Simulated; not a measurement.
C2H6F2OSi

Input file:

```
crystal:
  periodic: [false, false, false]
  atoms:
    - {symbol: C, position_ang: [-0.286550, -0.949829, 1.268998]}
    - {symbol: C, position_ang: [0.705656, -0.564449, 0.171533]}
    - {symbol: Si, position_ang: [0.204406, 0.911159, -0.802270]}
    - {symbol: O, position_ang: [-1.216645, 0.632001, -1.532470]}
    - {symbol: F, position_ang: [1.309284, 1.290281, -1.881042]}
    - {symbol: F, position_ang: [0.085843, 2.200340, 0.123321]}
    - {symbol: H, position_ang: [0.057829, -1.828105, 1.818898]}
    - {symbol: H, position_ang: [-1.268103, -1.181869, 0.851025]}
    - {symbol: H, position_ang: [-0.418276, -0.139555, 1.989450]}
    - {symbol: H, position_ang: [1.693967, -0.359665, 0.596933]}
    - {symbol: H, position_ang: [0.845555, -1.393332, -0.530530]}
    - {symbol: H, position_ang: [-1.635965, 1.328021, -2.039946]}
basis:
  gaussian: {orbitals: def2-TZVPP}
hamiltonian: {xc: pbe0, dispersion: d4}
output: {orbitals: {seedname: orbitals}}
```

Command:

```sh
dft run in.yaml --threads 4 --pin off --events-out ev --progress --plain --max-ram 10444MiB
```

Geometry: PBE0-D4/def2-TZVP.

Theory: RKS PBE0-D4/def2-TZVPP.

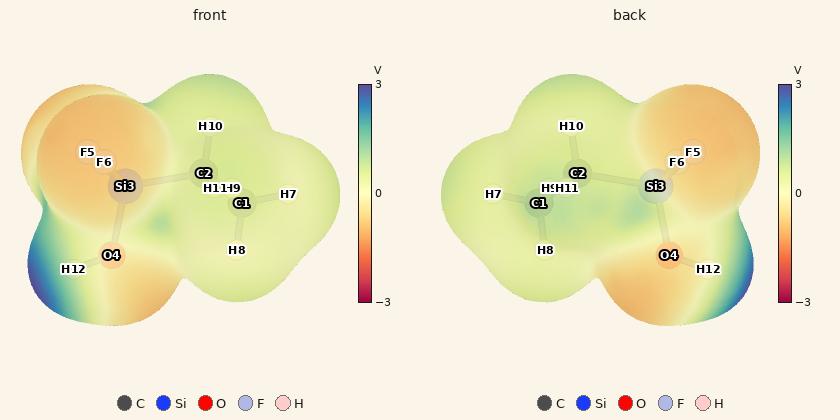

Figure 1. The electrostatic potential painted on the density surface at 0.002 e/bohr³, seen from the front and from behind; red is negative and blue positive.

**Where is the surface potential most negative and most positive?**

The most negative region (about −1.0 V) lies over O4, F5 and F6, the most positive (about +2.9 V) over H12.

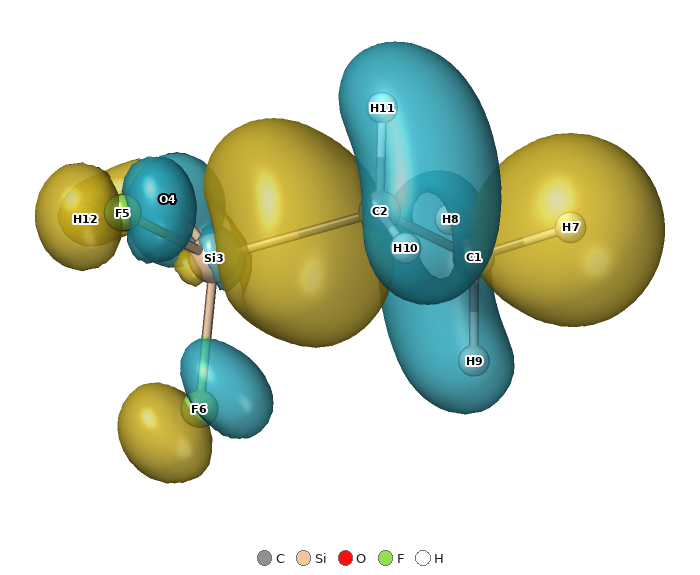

Figure 2. The HOMO at ±0.08 Å⁻³ᐟ² (yellow and cyan are the two phases), seen from one side.

**Describe this orbital and give its energy.**

Its weight (Hirshfeld) is mainly on C2 (about 30 %), Si3 (about 15 %), C1 (about 15 %) and H7 (about 10 %). Its energy is −9.16 eV.

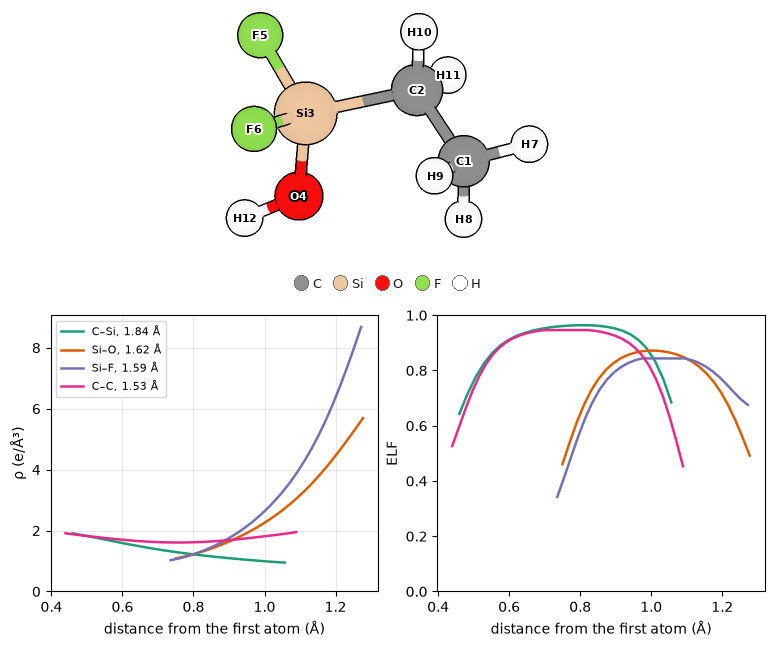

Figure 3. Total electron density and electron localisation function along straight lines between neighbouring atoms. The curves leave out the atomic cores. The structure is drawn too.

**Compare the contacts.**

C–Si (1.84 Å): ρ is about 1.1 e/Å³ halfway; the ELF peaks at about 0.95 between the atoms, as expected for localised, covalent bonding.
Si–O (1.62 Å): ρ at the midpoint is about 1.3 e/Å³; the ELF peaks at about 0.85 between the atoms; a short, strongly polar bond.
Si–F (1.59 Å): ρ at the midpoint is about 1.2 e/Å³; the ELF peaks at about 0.85 in the valence shell of F, 0.6 Å from its nucleus, and is about 0.55 at the midpoint.
C–C (1.53 Å): ρ at the midpoint is about 1.6 e/Å³; the ELF peaks at about 0.95 between the atoms: a shared electron pair.

Cost: the PBE0-D4/def2-TZVPP single point behind this (12 atoms in its input) took 3.4 s of wall time on 4 threads of Arm Neoverse V2. The host was shared, so the time is rough. The program was a development build.
